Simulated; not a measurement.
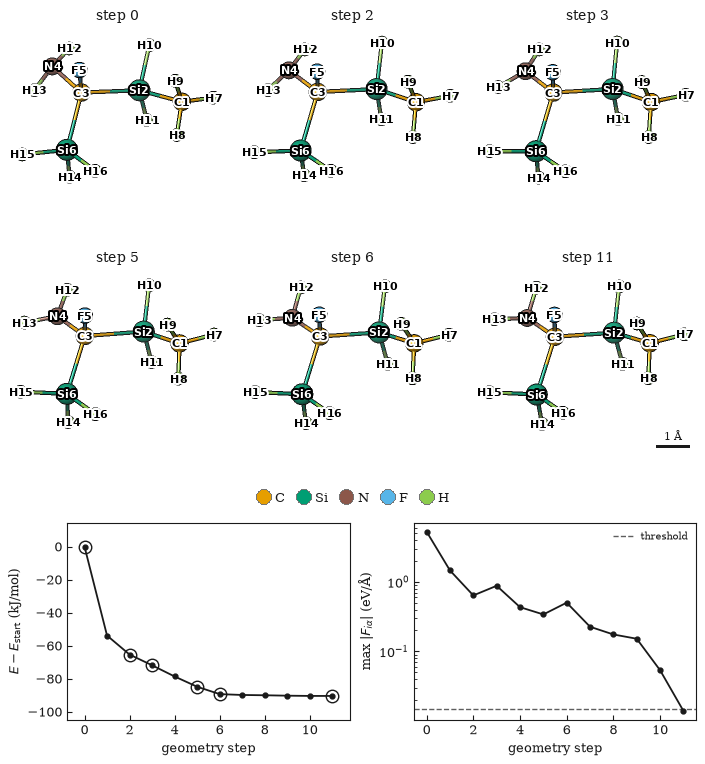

Frames of a relaxation of C₂H₁₀FNSi₂, marked on the history of the run. The picture is a ball-and-stick view, seen at a tilt.

The run was meant to prepare an end point of a later path (inversion) calculation, from a guessed geometry; whether the relaxed structure still is that end point isn't judged here.

The calculation used an electronic-structure code, RKS LDA/def2-SVP. Set-up: no spin polarisation; force threshold 0.015 eV/Å; at most 40 steps.

Describe the path.

After 11 geometry steps the energy has fallen by 90.4 kJ/mol. Largest force component: 5.3 eV/Å at the start, 0.014 eV/Å at the end. H13 moves most after the best rigid fit: 0.77 Å. By element the largest moves are H 0.77 Å, N 0.38 Å, C 0.20 Å, Si 0.19 Å, F 0.19 Å. Among the contacts that change: C3–N4 1.497 → 1.387 Å, C3–F5 1.371 → 1.446 Å, C3–Si6 1.827 → 1.896 Å, N4–H12 0.967 → 1.029 Å. Among the angles between lasting bonds that change: C3–N4–H13 104.7° → 116.1°, N4–C3–F5 102.7° → 113.6°, C1–Si2–H10 104.9° → 111.6°. The run took 15 s on 2 threads of Intel(R) Xeon(R) 6975P-C (Granite Rapids), with other jobs on the host, peak memory 0.2 GiB. From step 0 to 2: N4 moves most (0.13 Å), energy −65.3 kJ/mol. From step 2 to 3: H13 moves most (0.20 Å), energy −6.51 kJ/mol. From step 3 to 5: H13 moves most (0.36 Å), energy −13.0 kJ/mol. From step 5 to 6: H atoms move most (0.17 Å), energy −4.47 kJ/mol. From step 6 to 11: H15 moves most (0.06 Å), energy −1.10 kJ/mol.

```csv
step,"E − E(0), kJ/mol","largest force component, eV/Å"
0,0.00,5.2907
1,-53.84,1.4640
2,-65.34,0.6394
3,-71.85,0.8805
4,-78.62,0.4335
5,-84.84,0.3404
6,-89.30,0.5032
7,-89.82,0.2264
8,-90.00,0.1753
9,-90.25,0.1521
10,-90.40,0.0536
11,-90.41,0.0139
```
